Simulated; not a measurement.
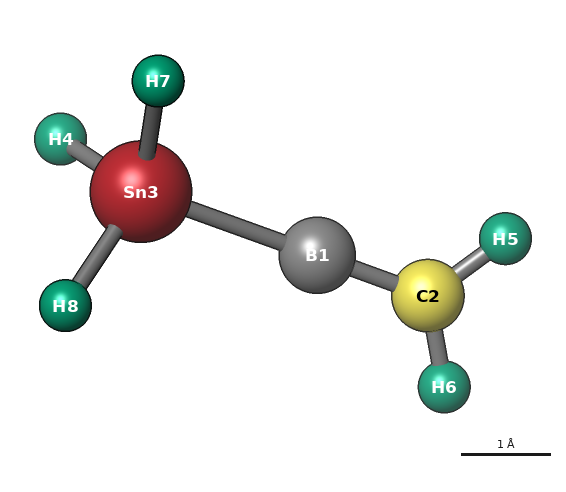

Atoms carry their numbers in the input. Computed geometry: PBE0-D4/def2-TZVP optimisation. No frequency run is at hand to confirm it as a minimum.

Which atoms are bonded, and how long are the bonds?

```tsv
bond	length (Å)
B1–C2	1.380
B1–Sn3	2.207
C2–H5	1.087
C2–H6	1.087
Sn3–H4	1.704
Sn3–H7	1.704
Sn3–H8	1.704
```

Cost: the PBE0-D4/def2-TZVP run behind this (8 atoms in its input) took 23 s of wall time on 2 threads of Arm Neoverse V1. The host was shared, and the program was a development build.
